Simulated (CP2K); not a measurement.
# C3H7F (1-fluoropropane): PBE/DZVP-MOLOPT-SR-GTH (core potential)

Aim: the vertical ionisation energy of C3H7F (1-fluoropropane) at PBE/DZVP-MOLOPT-SR-GTH (core potential), from 2 runs. 

The results are computed with CP2K 2026.2.

2 further runs of the same task are left out: 1 that didn't finish, 1 set aside as unsound or not needed.

### 1 The molecule

The species is C3H7F (11 atoms), meant as a singlet with charge 0. As SMILES, `CCCF`. The shape is that of a PBE0-D4/def2-TZVP optimisation. This is one conformer, not always the lowest.

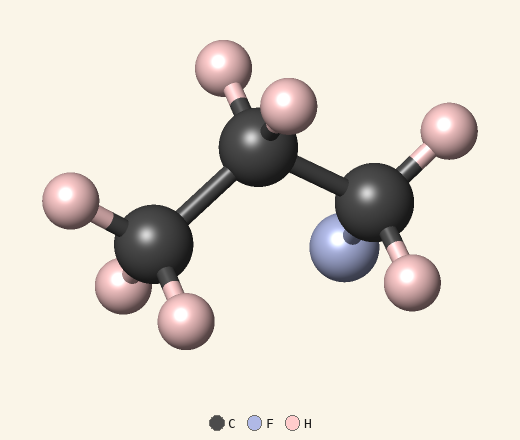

Viewed from a chosen angle; carbon dark grey, fluorine light blue, hydrogen pink.

### 2 A single-point energy at PBE/DZVP-MOLOPT-SR-GTH (core potential)

File molecule.xyz:

```xyz
11

C     -0.289630     1.245420    -0.153930
C      0.471690    -0.044890    -0.403110
C      0.008430    -1.183980     0.468130
F     -1.317730    -1.489300     0.199580
H     -1.357130     1.107780    -0.334920
H      0.062640     2.044560    -0.809030
H     -0.166470     1.581680     0.879430
H      0.378320    -0.346810    -1.451230
H      1.541500     0.099250    -0.213770
H      0.073180    -0.923890     1.530510
H      0.595200    -2.089830     0.288350
```

File qs.inp:

```
&GLOBAL
  PROJECT_NAME qs
  RUN_TYPE ENERGY
  PRINT_LEVEL MEDIUM
&END

&FORCE_EVAL
  METHOD QUICKSTEP
  &DFT
    BASIS_SET_FILE_NAME BASIS_MOLOPT
    POTENTIAL_FILE_NAME GTH_POTENTIALS
    &QS
      METHOD GPW
      EPS_DEFAULT 1.0E-10
    &END
    &MGRID
      CUTOFF 400
      REL_CUTOFF 50
      NGRIDS 4
    &END
    &POISSON
      PERIODIC NONE
      POISSON_SOLVER MULTIPOLE
    &END
    &SCF
      SCF_GUESS ATOMIC
      EPS_SCF 1.0E-06
      MAX_SCF 150
      ADDED_MOS 3
      &DIAGONALIZATION
        ALGORITHM STANDARD
      &END
      &MIXING
        METHOD DIRECT_P_MIXING
        ALPHA 0.4
      &END
    &END
    &XC
      &XC_FUNCTIONAL PBE
      &END
    &END
    &PRINT
      &MOMENTS
        PERIODIC F
        REFERENCE COM
        MAX_MOMENT 1
      &END
      &MO ON
        ENERGIES T
        OCCUPATION_NUMBERS T
        NDIGITS 6
        &EACH
          QS_SCF 0
        &END
        ADD_LAST NUMERIC
      &END
      &HIRSHFELD OFF
      &END
    &END
  &END
  &SUBSYS
    &CELL
      ABC 9.9 11.1 10
      PERIODIC NONE
    &END
    &TOPOLOGY
      COORD_FILE_NAME molecule.xyz
      COORD_FILE_FORMAT XYZ
      &CENTER_COORDINATES
      &END
    &END
    &KIND C
      BASIS_SET DZVP-MOLOPT-SR-GTH-q4
      POTENTIAL GTH-PBE-q4
    &END
    &KIND F
      BASIS_SET DZVP-MOLOPT-SR-GTH-q7
      POTENTIAL GTH-PBE-q7
    &END
    &KIND H
      BASIS_SET DZVP-MOLOPT-SR-GTH-q1
      POTENTIAL GTH-PBE-q1
    &END
  &END
&END
```

Run with:

```sh
$ OMP_NUM_THREADS=1 cp2k.psmp qs.inp > qs.out
```

The log of the run:

```text
CP2K| version string:                                       CP2K version 2026.2
 CP2K| Input file name                                                    qs.inp

 GLOBAL| Basis set file name                                        BASIS_MOLOPT
 GLOBAL| Potential file name                                      GTH_POTENTIALS
 GLOBAL| Coordinate file name                                       molecule.xyz
 GLOBAL| Method name                                                        CP2K
 GLOBAL| Project name                                                         qs
 GLOBAL| Run type                                                         ENERGY
 GLOBAL| FFT library                                                       FFTW3
 GLOBAL| Diagonalization library                                       ScaLAPACK
 GLOBAL| Global print level                                               MEDIUM
 GLOBAL| Total number of message passing processes                             1
 GLOBAL| Number of threads for this process                                    1
 GLOBAL| CPU model name                                                  UNKNOWN

 CELL| Volume [angstrom^3]:                                          1098.900000
 CELL| Vector a [angstrom]:       9.900     0.000     0.000   |a| =     9.900000
 CELL| Vector b [angstrom]:       0.000    11.100     0.000   |b| =    11.100000
 CELL| Vector c [angstrom]:       0.000     0.000    10.000   |c| =    10.000000
 CELL| Angle (b,c), alpha [degree]:                                    90.000000
 CELL| Angle (a,c), beta  [degree]:                                    90.000000
 CELL| Angle (a,b), gamma [degree]:                                    90.000000
 CELL| Numerically orthorhombic:                                             YES
 CELL| Periodicity                                                          NONE

 GENERATE|  Preliminary Number of Bonds generated:                             0
 GENERATE|  Achieved consistency in connectivity generation.

 PW_GRID| Information for grid number                                          1
 PW_GRID| Cutoff [a.u.]                                                     25.8
 PW_GRID| spherical cutoff:                                                   NO
 PW_GRID|   Bounds   1              0      49                Points:          50
 PW_GRID|   Bounds   2              0      49                Points:          50
 PW_GRID|   Bounds   3              0      49                Points:          50
 PW_GRID| Volume element (a.u.^3)  0.5933E-01     Volume (a.u.^3)      7415.7449
 PW_GRID| Grid span                                                    HALFSPACE

 DFT| Spin restricted Kohn-Sham (RKS) calculation                            RKS
 DFT| Multiplicity                                                             1
 DFT| Number of spin states                                                    1
 DFT| Charge                                                                   0
 DFT| Self-interaction correction (SIC)                                       NO
 DFT| Cutoffs: density                                              1.000000E-10
 DFT|          gradient                                             1.000000E-10
 DFT|          tau                                                  1.000000E-10
 DFT|          cutoff_smoothing_range                               0.000000E+00
 DFT| XC density smoothing                                                  NONE
 DFT| XC derivatives                                                          PW

 FUNCTIONAL| PBE:

 QS| Method:                                                                 GPW
 QS| Density plane wave grid type                        NON-SPHERICAL FULLSPACE
 QS| Number of grid levels:                                                    4
 QS| Density cutoff [a.u.]:                                                200.0
 QS| Multi grid cutoff [a.u.]: 1) grid level                               200.0
 QS|                           2) grid level                                66.7
 QS|                           3) grid level                                22.2
 QS|                           4) grid level                                 7.4
 QS| Grid level progression factor:                                          3.0
 QS| Relative density cutoff [a.u.]:                                        25.0
 QS| Interaction thresholds: eps_pgf_orb:                                1.0E-05
 QS|                         eps_filter_matrix:                          0.0E+00
 QS|                         eps_core_charge:                            1.0E-12
 QS|                         eps_rho_gspace:                             1.0E-10
 QS|                         eps_rho_rspace:                             1.0E-10
 QS|                         eps_gvg_rspace:                             1.0E-05
 QS|                         eps_ppl:                                    1.0E-02
 QS|                         eps_ppnl:                                   1.0E-07

 ATOMIC KIND INFORMATION

  1. Atomic kind: C                                     Number of atoms:       3

     Orbital Basis Set                                     DZVP-MOLOPT-SR-GTH-q4

       Number of orbital shell sets:                                           1
       Number of orbital shells:                                               5
       Number of primitive Cartesian functions:                                5
[... 123 lines left out ...]
 Number of orbital functions:                                                 87
 Number of independent orbital functions:                                     87

 SCF WAVEFUNCTION OPTIMIZATION

  Step     Update method      Time    Convergence         Total energy    Change
  ------------------------------------------------------------------------------
  Decoupling Energy:                                               0.0000003049
     1 P_Mix/Diag. 0.40E+00    1.3     0.92220888       -44.4187819620 -4.44E+01
  Decoupling Energy:                                               0.0000669917
     2 P_Mix/Diag. 0.40E+00    1.4     0.62530999       -44.8434740189 -4.25E-01
  Decoupling Energy:                                               0.0000837344
     3 P_Mix/Diag. 0.40E+00    1.4     0.37859064       -45.0969621345 -2.53E-01
  Decoupling Energy:                                               0.0001002841
     4 P_Mix/Diag. 0.40E+00    1.4     0.22860895       -45.2488465060 -1.52E-01
  Decoupling Energy:                                               0.0001082823
     5 P_Mix/Diag. 0.40E+00    1.4     0.13790699       -45.3399547554 -9.11E-02
  Decoupling Energy:                                               0.0001126891
     6 P_Mix/Diag. 0.40E+00    1.4     0.08315831       -45.3946226434 -5.47E-02
  Decoupling Energy:                                               0.0001148612
     7 DIIS/Diag.  0.11E-02    1.4     0.05043354       -45.4274269278 -3.28E-02
  Decoupling Energy:                                               0.0001168238
     8 DIIS/Diag.  0.93E-04    1.4     0.00006795       -45.4766417735 -4.92E-02
  Decoupling Energy:                                               0.0001169592
     9 DIIS/Diag.  0.58E-04    1.4     0.00002445       -45.4766417783 -4.84E-09
  Decoupling Energy:                                               0.0001169152
    10 DIIS/Diag.  0.81E-05    1.4     0.00000672       -45.4766417795 -1.21E-09
  Decoupling Energy:                                               0.0001169119
    11 DIIS/Diag.  0.71E-05    1.4     0.00000268       -45.4766417796 -2.77E-11
  Decoupling Energy:                                               0.0001169171
    12 DIIS/Diag.  0.13E-05    1.4     0.00000054       -45.4766417796 -1.50E-11

  *** SCF run converged in    12 steps ***

  Electronic density on regular grids:        -26.0000000340       -0.0000000340
  Core density on regular grids:               25.9999999985       -0.0000000015
  Total charge density on r-space grids:       -0.0000000355
  Total charge density g-space grids:          -0.0000000355

  Overlap energy of the core charge distribution:               0.00000200077091
  Self energy of the core charge distribution:               -114.19077421474421
  Core Hamiltonian energy:                                     34.31634155798807
  Hartree energy:                                              46.85956009417467
  Exchange-correlation energy:                                -12.46177121776825

  Total energy:                                               -45.47664177957881

 MO| EIGENVALUES AND OCCUPATION NUMBERS
 MO|
 MO|  Index      Eigenvalue [a.u.]        Eigenvalue [eV]             Occupation
 MO|      1              -1.087100             -29.581503               2.000000
 MO|      2              -0.717822             -19.532942               2.000000
 MO|      3              -0.620067             -16.872888               2.000000
[... 12 lines of this table left out ...]
 MO|     16               0.145800               3.967423               0.000000
 MO| Sum:                                                              26.000000
 MO| E(Fermi):           -0.276986 a.u.         -7.537170 eV
 MO| Band gap:            0.353821 a.u.          9.627949 eV

 !-----------------------------------------------------------------------------!
                     Mulliken Population Analysis

 #  Atom  Element  Kind  Atomic population                           Net charge
       1     C        1          4.268859                             -0.268859
       2     C        1          4.150433                             -0.150433
       3     C        1          4.013940                             -0.013940
[... 7 lines of this table left out ...]
      11     H        3          0.910061                              0.089939
 # Total charge                             26.000000                 -0.000000

 !-----------------------------------------------------------------------------!

 ELECTRIC/MAGNETIC MOMENTS
  Reference Point [Bohr]              8.52217219      9.72078644      9.45323274
  Charges
    Electronic=    -26.00000000    Core=    26.00000000    Total=     0.00000000
  Dipoles are based on the traditional operator.
  Dipole moment [Debye]
    X=  0.1668022E+01 Y=  0.6022504E+00 Z=  0.1434761E+00  Total=      1.7792099

 ENERGY| Total FORCE_EVAL ( QS ) energy [hartree]            -45.476641779578813

 MEMORY| Estimated peak process memory [MiB]                                 848

 -------------------------------------------------------------------------------
 ----                             MULTIGRID INFO                            ----
 -------------------------------------------------------------------------------
 count for grid        1:          10922          cutoff [a.u.]          200.00
 count for grid        2:           4591          cutoff [a.u.]           66.67
 count for grid        3:           2567          cutoff [a.u.]           22.22
 count for grid        4:            502          cutoff [a.u.]            7.41
 total gridlevel count  :          18582

 -------------------------------------------------------------------------------
 -                                                                             -
 -                                T I M I N G                                  -
 -                                                                             -
 -------------------------------------------------------------------------------
 SUBROUTINE                       CALLS  ASD         SELF TIME        TOTAL TIME
                                MAXIMUM       AVERAGE  MAXIMUM  AVERAGE  MAXIMUM
 CP2K                                 1  1.0    0.057    0.057   17.466   17.466
 qs_energies                          1  2.0    0.000    0.000   16.982   16.982
 scf_env_do_scf                       1  3.0    0.000    0.000   16.572   16.572
 scf_env_do_scf_inner_loop           12  4.0    0.001    0.001   16.572   16.572
 qs_ks_update_qs_env                 12  5.0    0.000    0.000   14.198   14.198
 rebuild_ks_matrix                   12  6.0    0.000    0.000   14.197   14.197
 qs_ks_build_kohn_sham_matrix        12  7.0    0.001    0.001   14.197   14.197
 qs_vxc_create                       12  8.0    0.000    0.000   10.956   10.956
 xc_vxc_pw_create                    12  9.0    0.114    0.114   10.956   10.956
 fft_wrap_pw1pw2                    210 10.3    0.004    0.004    8.795    8.795
 fft_wrap_pw1pw2_200                135 11.7    0.063    0.063    8.470    8.470
 xc_rho_set_and_dset_create          12 10.0    0.079    0.079    7.102    7.102
 fft3d_s                            211 12.2    5.389    5.389    5.397    5.397
 xc_functional_eval                  12 11.0    0.000    0.000    5.082    5.082
 pbe_lda_eval                        12 12.0    5.082    5.082    5.082    5.082
 -------------------------------------------------------------------------------

 -------------------------------------------------------------------------------
```

Wall time 18 s (1 thread of Arm Neoverse V1, shared host); peak memory 0.83 GiB.

(Part 1 of 2 ends here.)
